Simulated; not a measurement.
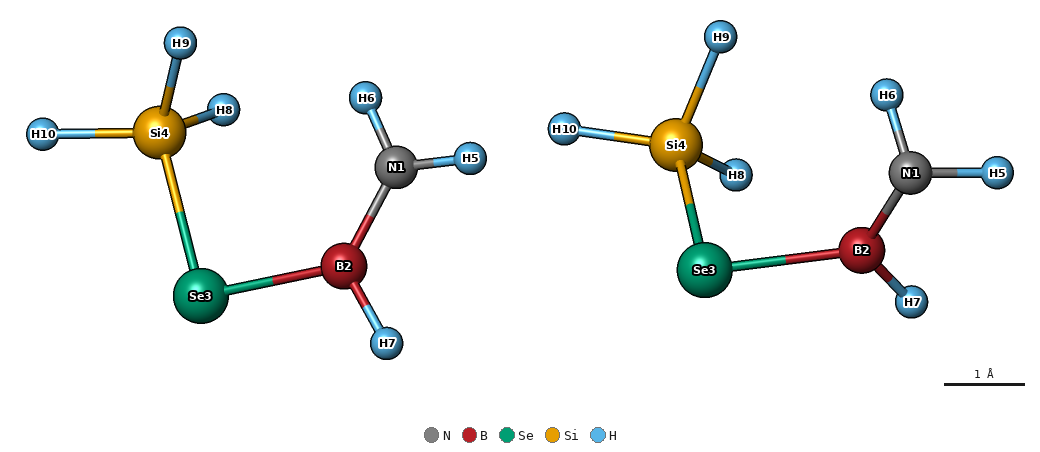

Two geometries of BSiNH6Se, drawn at one scale. One is the start of a relaxation, the other its converged end. The picture is a ball-and-stick view, seen at a tilt.

The calculation used an electronic-structure code, RKS PBE/def2-SVP. Settings: no spin polarisation; force threshold 0.015 eV/Å; at most 40 steps.

Which of the two is the end point?

The left one is the relaxed one. The run was meant to prepare an end point of a later path (inversion) calculation, from a guessed geometry; whether the relaxed structure still is that end point isn't judged here. After 17 accepted moves (18 points after the start) the energy has fallen by 1.094 eV. The largest force component goes from 2.7 to 0.006 eV/Å. The line search rejected the trial step at point 5 of the run, counted from 0. The largest move after the best rigid fit is that of H7, 1.54 Å. By element the largest moves are H 1.54 Å, N 0.73 Å, Se 0.70 Å, B 0.29 Å, Si 0.16 Å. Near-neighbour distances that change, for instance: N1–H5 1.105 → 1.021 Å, Se3–Si4 2.225 → 2.298 Å, N1–B2 1.469 → 1.399 Å, B2–H7 1.163 → 1.215 Å. Bond angles that change, for instance: B2–N1–H5 106.9° → 121.3°, B2–N1–H6 111.5° → 125.3°, H5–N1–H6 103.6° → 113.3°. Among other motions, groups turn about B2–Se3 by about 85°. The run took 42 s on 2 threads of Intel(R) Xeon(R) Platinum 8488C (Sapphire Rapids) (shared host), peak memory 0.17 GiB.
